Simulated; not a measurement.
# Single-point calculation of SrPb

The run: single-point calculation of SrPb (4 atoms in the cell). Method and program: DFT, r2SCAN, plane waves, PAW, no spin polarisation.

The structure was built on a prototype by a generator; it need not be a known phase. Figures and captions count atoms from 1; the log counts them from 0 in places.

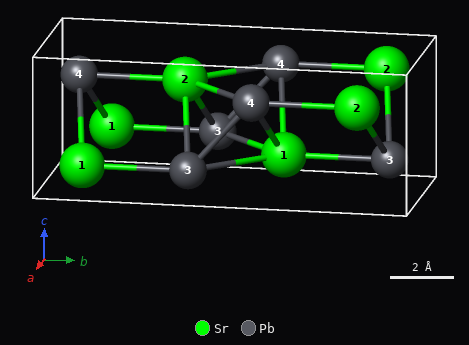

Figure 1. The structure (ball-and-stick view of the cell 2 times as large as that of the calculation, set on its symmetry axes, seen slightly off an axis; atoms are numbered from 1 in the order of the input). An atom can appear more than once, as a periodic image.

Input
```yaml
crystal:
  lattice:
    - [2.5367165793, -6.0580293032, 0.0]
    - [2.5367165793, 6.0580293032, 0.0]
    - [0.0, 0.0, 4.6404544888]
  atoms:
    - { symbol: Sr, position: [0.8676383045, 0.1323616955, 0.25] }
    - { symbol: Sr, position: [0.1323616955, 0.8676383045, 0.75] }
    - { symbol: Pb, position: [0.5846833437, 0.4153166563, 0.25] }
    - { symbol: Pb, position: [0.4153166563, 0.5846833437, 0.75] }
basis:
  ecutwfc: 500
  ecutrho_ratio: 4
kpoints:
  mp_grid: { grid: [4, 4, 4] }
hamiltonian:
  xc: r2scan
scf:
  occupations: { method: gaussian, width: 0.05 }
output:
  forces: true
  stress: true
  write_density: true
  write_potential: true
  elf: true
  volumetric_format: npy
```

Command:
```bash
dft run input.yaml --threads 4 --pin off --max-ram 9216MiB --backend cpu --events-out ev --progress --plain --runs-dir out
```

Log
```
Engine: dft, aarch64-unknown-linux-gnu
Pseudopotentials: kind: paw
Pseudopotential: Sr, paw, valence charge 10, recommended cutoff 500 eV (meta_gga), Sr.paw
Pseudopotential: Pb, paw, valence charge 14, recommended cutoff 500 eV (meta_gga), Pb.paw
Functional definition: r2SCAN
  parameter k0 = 0.174
  parameter k1 = 0.065
  parameter a1 = 4.9479
  exchange = r2scan_x(k0 = k0, k1 = k1, a1 = a1)
  correlation = r2scan_c
Crystal: 4 atoms, lattice volume = 142.624 Å³
Basis set: ecut = 500 eV, 3615 PW (Γ), exchange–correlation on 192×192×144 points (64 copies of the dense FFT grid, shifted against one another)
Bands: 29, of which v1, the nominal top of the filled ones, is band 24 counted from 1 (23 counted from 0)
Symmetry: 8 space group operations
Space group: Cmcm (ITA 63), of the structure as read, at distance tolerance 5.2e-5 Å
k-points: 21 of 64
Non-local potential: Sr, projectors of the file, l = 0: 3, l = 1: 2, l = 2: 2
Non-local potential: Pb, projectors of the file, l = 0: 2, l = 1: 2, l = 2: 2, l = 3: 2
PAW form: soft (Blöchl's): semilocal exchange-correlation on the pseudo side does not see the compensation charge
PAW frozen core: Sr, regenerated for the run's functional (the file was generated under x = pbe(κ = 0.804, μ = 0.2195149727645171), c = pbe(β = 0.06672455060314922))
PAW frozen core: Pb, regenerated for the run's functional (the file was generated under x = pbe(κ = 0.804, μ = 0.2195149727645171), c = pbe(β = 0.06672455060314922))
PAW one-centre angular grid: Sr, 302 points (default); XC on 160 Gauss nodes
PAW one-centre angular grid: Pb, 590 points (default); XC on 160 Gauss nodes
Initial density: superposition of atomic densities (neutral atoms: chi_scale 0, normalization atom), corrected by the library's trained network
Initial wavefunctions: pseudopotential atomic-orbital guess
Functional: x = r2scan, c = r2scan; τ floored in thin density (d = 2e-4 eV/Å³)
SCF iter   1: F=—  HF=-30954.692044 eV  |F-HF|=—  |Δ(HF+E_count)|=         —  Δρ=6.05e-3  dr2=6.04e-2  dr2_τ=2.55e-2  ethr=1.77e-3  ⟨swp⟩=11.2  Hψ=3884  notcnv=0
preconditioner: auto → Resta (q_TF=auto, 2.275 Å⁻¹)  ε∞=2.6  [insulator: Δε(μ)=0.063 eV  Ē_g=16.220 eV  σ=0.050 eV  W_gap=0.57  n_scr=26 (ndim 8)  ℏωp=20.6 eV  f_vac=0.000  D(μ)=2.06/eV (n_scr^D=8)  ε∞_Penn≈2.6]
SCF iter   2: F=—  HF=-30954.790355 eV  |F-HF|=—  |Δ(HF+E_count)|=   9.83e-2  Δρ=3.07e-3  dr2=1.58e-2  dr2_τ=5.36e-4  ethr=1.26e-4  ⟨swp⟩=3.2  Hψ=1369  notcnv=0  defer=16
SCF iter   3: F=—  HF=-30954.790118 eV  |F-HF|=—  |Δ(HF+E_count)|=   2.37e-4  Δρ=6.27e-4  dr2=6.80e-4  dr2_τ=5.45e-5  ethr=3.30e-5  ⟨swp⟩=3.5  Hψ=1170  notcnv=0  defer=16
SCF iter   4: F=—  HF=-30954.790351 eV  |F-HF|=—  |Δ(HF+E_count)|=   2.33e-4  Δρ=1.39e-4  dr2=4.49e-5  dr2_τ=3.69e-6  ethr=1.42e-6  ⟨swp⟩=3.0  Hψ=1148  notcnv=0  defer=16
SCF iter   5: F=—  HF=-30954.790404 eV  |F-HF|=—  |Δ(HF+E_count)|=   5.27e-5  Δρ=4.61e-5  dr2=5.08e-6  dr2_τ=2.30e-7  ethr=9.35e-8  ⟨swp⟩=3.0  Hψ=1070  notcnv=0  defer=16
SCF iter   6: F=—  HF=-30954.790408 eV  |F-HF|=—  |Δ(HF+E_count)|=   3.63e-6  Δρ=1.17e-5  dr2=2.28e-7  dr2_τ=1.11e-8  ethr=1.06e-8  ⟨swp⟩=3.0  Hψ=1057  notcnv=0  defer=16
SCF iter   7: F=-30954.790408 eV  HF=-30954.790408 eV  |F-HF|=2.19e-8  |Δ(HF+E_count)|=   3.02e-7  Δρ=3.44e-6  dr2=2.23e-8  dr2_τ=6.78e-10  ethr=2.08e-10  ⟨swp⟩=17.2  Hψ=5315  notcnv=0
SCF 1 converged in 7 iterations: F = -30954.790408 eV  dr2 = 2.23e-8
  greatest PAW one-centre occupation: 0.988 electrons in one spin orbital (limit 2), on the Sr atom at site 1 (counted from 0), in its partial waves of l = 0
```

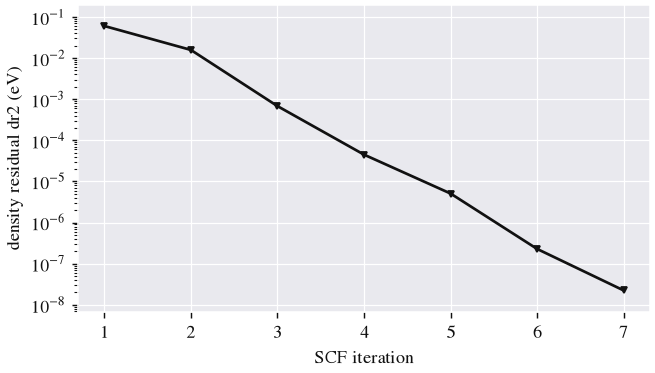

Figure 2. Convergence of the self-consistent field: density residual dr2 against the SCF iteration. The residual falls at every step.

```
SCF converged after 7 iterations
Free energy (F): -30954.790408 eV
Harris-Foulkes:  -30954.790408 eV  (|F-HF|=2.19e-8)
Internal energy: -30954.787901 eV  (E = F + TS)
E sigma→0 (E₀):  -30954.789154 eV
Entropy (-TS):   -0.002507 eV (-0.627 meV/atom)
Fermi energy:    8.831234 eV
--- Per-component energies (eV) ---
  E_band       = -350.848886
  E_kinetic    = 1073.872751
  E_local      = -3879.465564  (includes V_loc(G=0)·N_el)
  E_nonlocal   = 1102.365865
  E_hartree    = 1369.872348
  E_xc         = -741.305315
  E_vxc        = -643.411933  (∫ρ·V_xc dr)
  E_paw        = -26306.973716  (= ΣΔE_a)
  E_vpaw       = -784.339622  (= ΣTr[D̂ρ^β])
  E_aug_tail   = 0.000037  (compensation charges beyond the density's cutoff)
  E_vtau       = 40.384190  (kinetic-family band-sum trace: ∫τ·v_τ [+ j·A + Jᵃ·Aᵃ] dr)
  E_ewald      = -3574.793238
  E_core_change = 1.638932  (= ΣΔE_core)
  E_smearing   = -0.002507  (= −TS)
  E_closure    = -0.000000  (closes the sum)
  Σ components = -30954.790408   (vs F -30954.790408, Δ=0.00e0)
--- Forces (eV/Å), atoms counted from 1 ---
  atom   1  Sr    -0.00000000    -0.05358195    -0.00000000
  atom   2  Sr     0.00000000     0.05358195     0.00000000
  atom   3  Pb    -0.00000000     0.08356268     0.00000000
  atom   4  Pb     0.00000000    -0.08356268    -0.00000000
  max |Σ_I F_I| component: 0.00e0 eV/Å
--- Stress (GPa, compression-positive) ---
        0.978094      -0.000000      -0.000000
       -0.000000       0.273813       0.000000
       -0.000000       0.000000       1.506135
  P = ⅓ Tr σ = 0.9193 GPa (9.193 kbar)
--- Band table (eV; the first three rows and the last of 21) ---
  k-point 0: bands = ["-28.7112", "-28.6924", "-10.2570", "-10.1365", "-10.1162", "-10.0987", "-10.0583", "-10.0093", "-8.8427", "-8.7116", "-8.5659", "-8.5558", "-8.4982", "-8.4082", "-8.4024", "-8.3664", "-8.3257", "-8.2807", "-1.7733", "1.3144", "6.5450", "7.3468", "7.7525", "9.0580", "9.3425", "9.9458", "10.9987", "11.1464", "11.7515"]
  k-point 1: bands = ["-28.7075", "-28.6943", "-10.2316", "-10.1480", "-10.1337", "-10.1327", "-10.0727", "-10.0531", "-8.8038", "-8.6515", "-8.5877", "-8.5308", "-8.5085", "-8.4355", "-8.3795", "-8.3750", "-8.3205", "-8.2996", "-1.3102", "1.0319", "6.1886", "6.8720", "7.3554", "8.5522", "8.9731", "9.9624", "10.3652", "10.8899", "12.0927"]
  k-point 2: bands = ["-28.7000", "-28.7000", "-10.1817", "-10.1817", "-10.1541", "-10.1541", "-10.0971", "-10.0971", "-8.6948", "-8.6948", "-8.5303", "-8.5303", "-8.5040", "-8.5040", "-8.3707", "-8.3707", "-8.3144", "-8.3144", "-0.1112", "-0.1112", "6.3275", "6.3275", "7.6638", "7.6638", "8.6109", "8.6109", "11.2873", "11.2873", "13.2687"]
  k-point 20: bands = ["-28.7000", "-28.7000", "-10.2360", "-10.2360", "-10.1494", "-10.1494", "-10.0542", "-10.0542", "-8.6948", "-8.6948", "-8.5188", "-8.5188", "-8.5155", "-8.5155", "-8.3667", "-8.3667", "-8.3166", "-8.3166", "0.0336", "0.0336", "5.3719", "5.3719", "7.9208", "7.9208", "9.8919", "9.8919", "11.7515", "11.7515", "11.9332"]
```

File rho_z.tsv
```
# z_ang	rho[e/angstrom^3]
# format = dft-planar-average/11
# lattice	2.536716579	-6.058029303	0.000000000
# lattice	2.536716579	6.058029303	0.000000000
# lattice	0.000000000	0.000000000	4.640454489
# sites	4
# site	38	2.536716579	-4.454327243	1.160113622
# site	38	2.536716579	4.454327243	3.480340867
# site	82	2.536716579	-1.026028355	1.160113622
# site	82	2.536716579	1.026028355	3.480340867
0.000000	1.204754e-1
0.128902	1.285260e-1
0.257803	1.540927e-1
0.386705	2.006693e-1
0.515606	2.699870e-1
0.644508	3.568610e-1
0.773409	4.482815e-1
0.902311	5.279705e-1
1.031212	5.818685e-1
1.160114	6.008810e-1
1.289015	5.818685e-1
1.417917	5.279705e-1
1.546818	4.482815e-1
1.675720	3.568610e-1
1.804621	2.699870e-1
1.933523	2.006693e-1
2.062424	1.540927e-1
2.191326	1.285260e-1
2.320227	1.204754e-1
2.449129	1.285260e-1
2.578030	1.540927e-1
2.706932	2.006693e-1
2.835833	2.699870e-1
2.964735	3.568610e-1
3.093636	4.482815e-1
3.222538	5.279705e-1
3.351439	5.818685e-1
3.480341	6.008810e-1
3.609242	5.818685e-1
3.738144	5.279705e-1
3.867045	4.482815e-1
3.995947	3.568610e-1
4.124848	2.699870e-1
4.253750	2.006693e-1
4.382651	1.540927e-1
4.511553	1.285260e-1
```

Summary

- outcome: converged
- space group (tolerance 0.01 Å): Cmcm (63)
- electrons treated: 48
- free energy: −30954.7904 eV
- Fermi energy: 8.831 eV
- pressure: 0.92 GPa
- largest force (length of the vector): 0.084 eV/Å
- hardware: 4 threads of Arm Neoverse V1, 24 GiB of memory available, shared host
- wall time: 5.4 s (CPU time 20 s)
- peak memory: 0.81 GiB

Remarks

Settings chosen away from the usual ones: kpoints.mp_grid.grid = [4, 4, 4]. These settings are looser than, or depart from, a standard set-up, so the numbers are not reference values for this system. Spin–orbit coupling is left out, which matters for Pb.
